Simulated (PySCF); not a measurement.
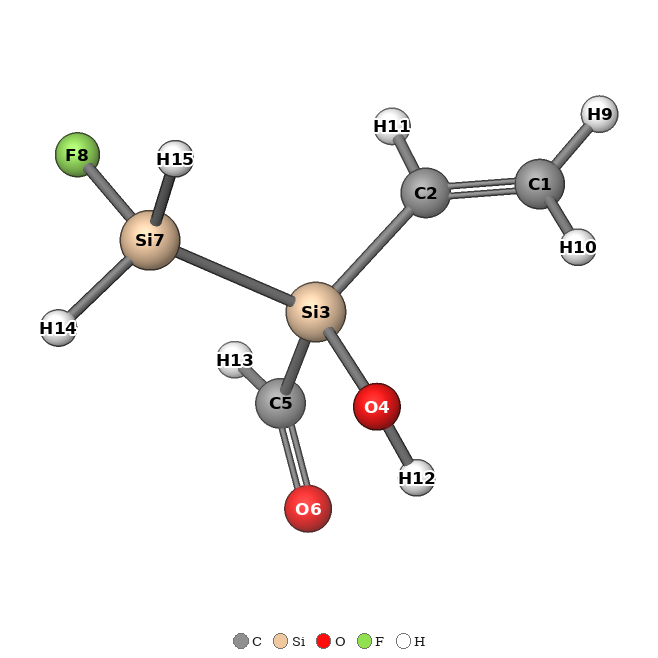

The atoms are numbered. Computed geometry: GFN2-xTB optimisation. No frequency run is at hand to confirm it as a minimum.

How are the neighbours of atom 1 arranged?

Answer. C1 has 3 neighbours (C2 at 1.33, H9 at 1.08, H10 at 1.08 Å); the arrangement is trigonal planar.

Describe the coordination of atom 7.

Answer. Si7 has 4 neighbours (Si3 at 2.30, F8 at 1.62, H14 at 1.46, H15 at 1.46 Å); the arrangement is tetrahedral.

How are the neighbours of atom 4 arranged?

Answer. O4 has 2 neighbours (Si3 at 1.63, H12 at 0.96 Å); the arrangement is bent.

Describe the coordination of atom 5.

Answer. C5 has 3 neighbours (Si3 at 1.93, O6 at 1.21, H13 at 1.11 Å); the arrangement is trigonal planar.

What is the dihedral angle Si7–Si3–C5–O6?

Answer. 117° in size, that is anticlinal.

Run time: the TDDFT B3LYP/def2-SVPD run behind this (15 atoms in its input) took 92 s of wall time on one thread of Arm Neoverse N1, with a peak memory of 1 GiB. The host was shared with other jobs.
